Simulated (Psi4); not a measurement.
# CH2FI (fluoroiodomethane) at HSE06/def2-SVP (core potential)

What is the energy change on altering one bond length of CH2FI (fluoroiodomethane) at HSE06/def2-SVP (core potential)? 

Program for the calculation: Psi4 1.11.

2 further runs of the same task are left out: 2 set aside as unsound or not needed.

## 1. The structure to begin with

The species is CH2FI (5 atoms), meant as a singlet with charge 0. SMILES: `FCI`. Geometry: relaxed at PBE0-D4/def2-TZVP.

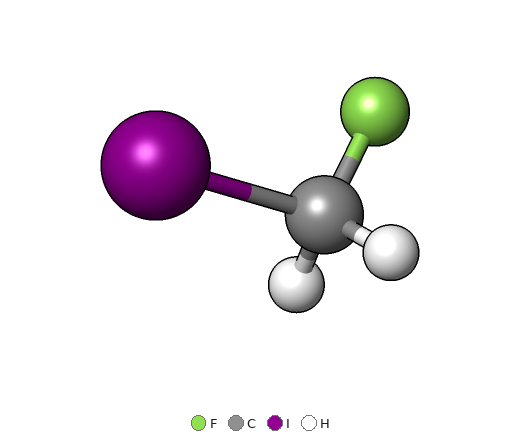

The structure, seen from a chosen angle (fluorine green, carbon grey, iodine purple, hydrogen white).

## 2. Energy and gradient at HSE06/def2-SVP (core potential)

input.dat reads:

```
memory 1600 MB

molecule m {
  F
  C 1 1.353176
  I 2 2.142191 1 111.04382
  H 2 1.087988 1 109.94514 3 117.67977
  H 2 1.087992 4 112.70252 1 -123.03255
  symmetry c1
  no_reorient
  no_com
}

set puream true
set e_convergence 1e-09
set d_convergence 1e-08
set scf_type pk
set dft_radial_points 99
set dft_spherical_points 590

result, w = gradient('hse06/def2-SVP', return_wfn=True)
```

Command:

```bash
psi4 -n 1 input.dat output.dat
```

output.dat:

```text
[...]
    !!!  WARNING: ECP capability is in beta. Please check occupations closely.  !!!
[...]
  Running in c1 symmetry.
[...]
  Nuclear repulsion =  119.814510045695656
[...]
  Multiplicity = 1
[...]
  Nalpha       = 21
  Nbeta        = 21
[...]
    Number of basis functions: 64
[...]
   @RKS iter   1:  -436.46561117724457   -2.85659e+00   7.65373e-03 ADIIS/DIIS
[...]
   @RKS iter  11:  -436.60583184290829    7.33166e-10   4.83490e-09 DIIS
[...]
    Orbital Energies [Eh]
    ---------------------
    Doubly Occupied:
       1A    -24.771473     2A    -10.348859     3A     -6.886555
       4A     -4.904132     5A     -4.889401     6A     -4.888770
       7A     -1.930722     8A     -1.926091     9A     -1.925561
      10A     -1.912840    11A     -1.912834    12A     -1.225280
      13A     -0.757053    14A     -0.655163    15A     -0.526908
      16A     -0.526402    17A     -0.474350    18A     -0.376816
      19A     -0.335313    20A     -0.266505    21A     -0.259898
[...]
  @RKS Final Energy:  -436.60583184290829
   => Energetics <=
    Nuclear Repulsion Energy =            119.8145100456956555
    One-Electron Energy =                -948.0329066284734836
    Two-Electron Energy =                 421.7140993226730643
    DFT Exchange-Correlation Energy =     -30.1015345828035237
    Empirical Dispersion Energy =           0.0000000000000000
    VV10 Nonlocal Energy =                  0.0000000000000000
    Total Energy =                       -436.6058318429082874
[...]
 Multipole Moments:
 ------------------------------------------------------------------------------------
     Multipole            Electronic (a.u.)      Nuclear  (a.u.)        Total (a.u.)
 ------------------------------------------------------------------------------------
 L = 1.  Multiply by 2.5417464519 to convert [e a0] to [Debye]
 Dipole X            :          0.0000318           -0.0000304            0.0000014
 Dipole Y            :        -32.2789498           32.7901737            0.5112240
 Dipole Z            :         21.7356915          -21.3315063            0.4041852
 Magnitude           :                                                    0.6517021
[...]
  -Total Gradient:
     Atom            X                  Y                   Z
    ------   -----------------  -----------------  -----------------
       1       -0.000004072246    -0.000060429462    -0.005112272310
       2        0.000006645012     0.001373492026     0.014622533161
       3       -0.000000443300     0.005318533003    -0.002524331172
       4       -0.005143230161    -0.003318756209    -0.003501836746
       5        0.005140026503    -0.003315684806    -0.003506717114
[...]
```

It took 16 s on 1 thread of AMD EPYC 9R45 (Zen 5), shared host; peak memory 0.71 GiB.

## 3. The distorted shape: the energy at HSE06/def2-SVP (core potential)

ch2fi.py reads:

```python
import psi4

psi4.set_memory(1600000000)
psi4.set_num_threads(1)
psi4.set_output_file('output.dat', False)

geom = psi4.geometry("""
0 1
F      1.351692     0.834679    -0.217345
C      0.160600    -0.114100     0.103400
I     -1.632300     0.547900    -0.864200
H      0.368100    -1.112000    -0.277200
H     -0.042700    -0.106200     1.172200
units angstrom
symmetry c1
no_reorient
no_com
""")

psi4.set_options({
    'basis': 'def2-SVP',
    'puream': True,
    'e_convergence': 1e-09,
    'd_convergence': 1e-08,
    'scf_type': 'pk',
    'dft_radial_points': 99,
    'dft_spherical_points': 590,
})

energy_value, wavefunction = psi4.energy('hse06', molecule=geom, return_wfn=True)
psi4.oeprop(wavefunction, 'MULLIKEN_CHARGES', 'MAYER_INDICES', 'WIBERG_LOWDIN_INDICES')
print(f'total energy {energy_value:.8f} hartree = {energy_value * 27.211386:.5f} eV')
for k, v in sorted(psi4.core.scalar_variables().items()):
    print(f'{k:45s} {v:18.10f}')
```

Command:

```bash
python ch2fi.py
```

output.dat:

```text
[...]
    !!!  WARNING: ECP capability is in beta. Please check occupations closely.  !!!
[...]
  Running in c1 symmetry.
[...]
  Nuclear repulsion =  114.664043697722391
[...]
  Multiplicity = 1
[...]
  Nalpha       = 21
  Nbeta        = 21
[...]
    Number of basis functions: 64
[...]
   @RKS iter   1:  -436.45388810315586   -3.08199e+00   7.45005e-03 DIIS/ADIIS
[...]
   @RKS iter  24:  -436.58408479996552   -3.87672e-11   9.23718e-10 DIIS
[...]
    Orbital Energies [Eh]
    ---------------------
    Doubly Occupied:
       1A    -24.742787     2A    -10.357804     3A     -6.897959
       4A     -4.916010     5A     -4.900672     6A     -4.899744
       7A     -1.942424     8A     -1.937712     9A     -1.936957
      10A     -1.923738    11A     -1.923725    12A     -1.140222
      13A     -0.766292    14A     -0.654916    15A     -0.495030
      16A     -0.474633    17A     -0.428217    18A     -0.368012
      19A     -0.344820    20A     -0.274503    21A     -0.268186
[...]
  @RKS Final Energy:  -436.58408479996552
   => Energetics <=
    Nuclear Repulsion Energy =            114.6640436977223914
    One-Electron Energy =                -937.9417082482832484
    Two-Electron Energy =                 416.7342603802891290
    DFT Exchange-Correlation Energy =     -30.0406806296937745
    Empirical Dispersion Energy =           0.0000000000000000
    VV10 Nonlocal Energy =                  0.0000000000000000
    Total Energy =                       -436.5840847999655239
[...]
 Multipole Moments:
 ------------------------------------------------------------------------------------
     Multipole            Electronic (a.u.)      Nuclear  (a.u.)        Total (a.u.)
 ------------------------------------------------------------------------------------
 L = 1.  Multiply by 2.5417464519 to convert [e a0] to [Debye]
 Dipole X            :         51.3045107          -51.6901927           -0.3856820
 Dipole Y            :        -37.1485890           36.4845851           -0.6640039
 Dipole Z            :         42.0117847          -41.6603447            0.3514400
 Magnitude           :                                                    0.8444891
[...]
  Mulliken Charges: (a.u.)
   Center  Symbol    Alpha    Beta     Spin     Total
       1     F     4.65923  4.65923  0.00000 -0.31846
       2     C     2.96439  2.96439  0.00000  0.07123
       3     I    12.49710 12.49710  0.00000  0.00581
       4     H     0.43964  0.43964  0.00000  0.12071
       5     H     0.43964  0.43964  0.00000  0.12071
   Total alpha = 21.00000, Total beta = 21.00000, Total charge = -0.00000
  Mayer Bond Indices:
[...]
```

The script printed:

```text
total energy -436.58408480 hartree = -11880.05805 eV
CURRENT ENERGY                                   -436.5840848000
CURRENT REFERENCE ENERGY                         -436.5840848000
DD SOLVATION ENERGY                                 0.0000000000
DFT FUNCTIONAL TOTAL ENERGY                      -436.5840848000
DFT TOTAL ENERGY                                 -436.5840848000
DFT VV10 ENERGY                                     0.0000000000
DFT XC ENERGY                                     -30.0406806297
GRID ELECTRONS ALPHA                               20.9999998448
GRID ELECTRONS BETA                                20.9999998448
GRID ELECTRONS TOTAL                               41.9999996895
NUCLEAR REPULSION ENERGY                          114.6640436977
ONE-ELECTRON ENERGY                              -937.9417082483
PCM POLARIZATION ENERGY                             0.0000000000
PE ENERGY                                           0.0000000000
SCF ITERATION ENERGY                             -436.5840848000
SCF ITERATIONS                                     24.0000000000
SCF TOTAL ENERGY                                 -436.5840848000
TWO-ELECTRON ENERGY                               416.7342603803
XC GRID RADIAL POINTS                              99.0000000000
XC GRID SPHERICAL POINTS                          590.0000000000
XC GRID TOTAL POINTS                           274433.0000000000
```

It took 23 s on 1 thread of AMD EPYC 9R45 (Zen 5), shared host; peak memory 0.71 GiB.

## 4. Results

At HSE06/def2-SVP (core potential):

| quantity | value |
| --- | --- |
| first shape: total energy | -436.60583 Eh |
| first shape: dipole moment | 1.66 D |
| first shape: HOMO energy | -7.07 eV |
| first shape: LUMO energy | -1.27 eV |
| first shape: HOMO–LUMO gap | 5.80 eV |
| first shape: largest force on an atom | 0.755 eV/Å |
| distorted shape: total energy | -436.58408 Eh |
| distorted shape: dipole moment | 2.15 D |
| distorted shape: HOMO energy | -7.30 eV |
| distorted shape: LUMO energy | -1.63 eV |
| distorted shape: HOMO–LUMO gap | 5.67 eV |
| energy change with the F1–C2 bond stretched from 1.353 to 1.556 Å | 0.592 eV |

What this shows: With the F1–C2 bond stretched from 1.353 to 1.556 Å the energy rises by 0.59 eV (57.1 kJ/mol). The first shape isn't relaxed at this level, so the change isn't measured from a minimum. The largest force (first shape) is 0.76 eV/Å: the shape isn't a stationary point for this species at this level. Mulliken charges (distorted shape) run from -0.32 on F1 to +0.12 on H4.
